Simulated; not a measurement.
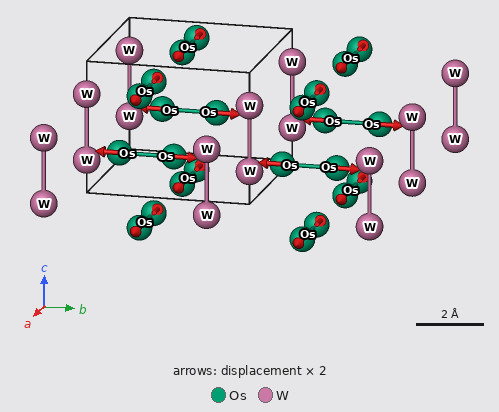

A relaxation of a crystal of Os2W (built on the random type) (coarse preliminary run). The starting structure is drawn; red arrows show the displacements (the part carried along by the change of the cell is left out), magnified 2 times.

Style: ball-and-stick. Shown: the cell of the calculation, repeated 2 × 2 × 1 with one cell outlined, slightly off an axis.

Case: random cell with space group P4_2/mmc (No. 131).

Method: DFT PBE, scalar-relativistic, plane waves, PAW. Settings: plane-wave cutoff 420 eV; k-point mesh 4 × 4 × 4; occupations gaussian; smearing width 0.1 eV; no spin polarisation; cell and atoms relaxed; force threshold 0.04 eV/Å; at most 70 steps.

Q: Atoms of which element are displaced furthest, and by how much?

A: Osmium: up to 0.39 Å, against 0.00 Å for tungsten.

Q: Describe the change and its energy.

A: The largest moves relative to the cell, 0.39 Å, are those of Os atoms. W stays in place. Cell: a = b 5.100 → 4.698 Å (−7.9 %), c 4.136 → 4.755 Å (+15.0 %). Volume −2.4 %. Near-neighbour distances that change, for instance: Os–Os 3.400 → 2.353 Å, Os–Os 1.700 → 2.345 Å, Os–Os 2.392 → 2.899 Å, Os–W 3.234 → 2.884 Å. New near contacts form: Os–Os (3.40 → 2.35 Å). The space group stays P4_2/mmc (No. 131). After 8 accepted moves (10 points after the start) the energy has fallen by 5662 meV per atom. The largest force component goes from 61 to under 0.0001 eV/Å. The pressure goes from 144.69 to 0.04 GPa. At 2 points the geometry stayed and the basis and grid were re-selected for the new cell (energy shift of 2.3 meV per atom at most each time). The run took 73 s on 1 thread of Arm Neoverse V1 (shared host), peak memory 0.41 GiB.

Limits of the set-up: the k-point mesh may be coarse for a cell with partly filled bands.
